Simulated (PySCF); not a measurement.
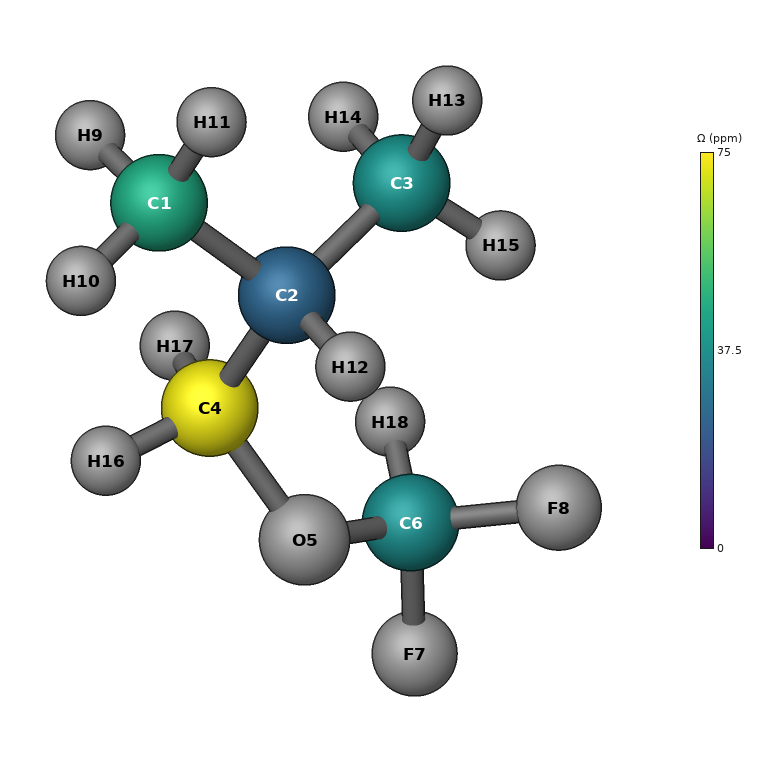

The C atoms are coloured by the span of their shielding tensor. Geometry: an end point of a reaction path computed with GFN2-xTB. Level of theory: GIAO PBE0/pcSseg-1 NMR shielding, non-relativistic, gas phase (PySCF 2.14.0). Principal shieldings σ11 ≤ σ22 ≤ σ33, span Ω = σ33 − σ11, skew κ = 3(σiso − σ22)/Ω.

**Which C atom has the most anisotropic shielding?**

C4, with a span of 73 ppm.

Give the shielding tensors of the C atoms.

```csv
atom,σ11,σ22,σ33,σiso,Ω,κ
C1,142.9,163.3,188.8,165.0,45.9,0.11
C2,139.0,154.9,163.9,152.6,24.9,−0.28
C3,148.1,160.1,186.4,164.9,38.3,0.37
C4,72.2,94.7,145.0,103.9,72.8,0.38
C6,39.6,58.9,76.3,58.3,36.8,−0.05
```

Shieldings and span in ppm.

Time and hardware: the PBE0/pcSseg-1 NMR shielding run behind this (18 atoms in its input) took 26 s of wall time on one thread of Arm Neoverse V1, with a peak memory of 0.9 GiB. The host was shared with other jobs.
